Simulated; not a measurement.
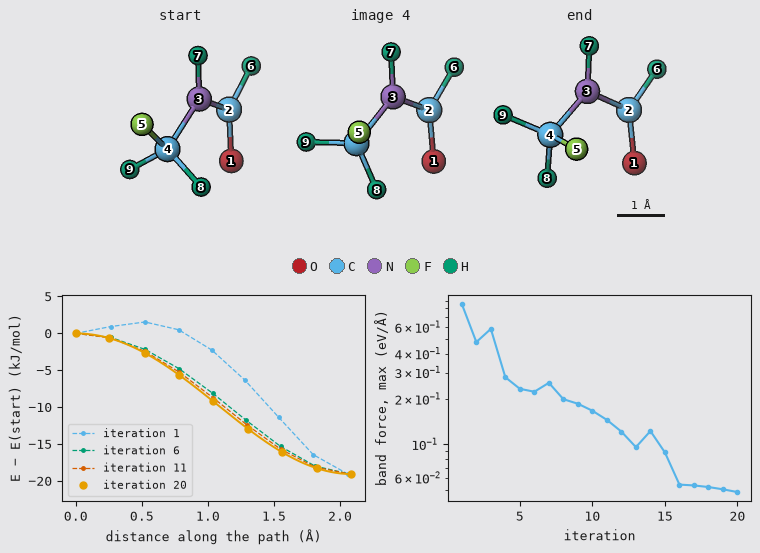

NEB run on C2H4FNO. Images are numbered from 0 (start) to 8 (end). The plot follows the band through its iterations. A ball-and-stick model, seen from a free direction.

Theory: RKS PBE-D4/def2-SVP. Set-up: 7 movable images; climbing image; force threshold 0.05 eV/Å; iteration limit 60; optimiser FIRE; starting path by image-dependent pair potential.

Q: Judge this run.

A: The run is converged, with reservations. The band converged in 20 iterations. The largest component of the band force went from 0.86 to 0.048 eV/Å. The first iteration put the highest image at 1.5 kJ/mol. No barrier shows: the energy is highest at the start, and the end lies 19.1 kJ/mol below the start.

The run took 2.8 min on 1 thread of Intel(R) Xeon(R) 6975P-C (Granite Rapids) (shared host), peak memory 0.13 GiB.
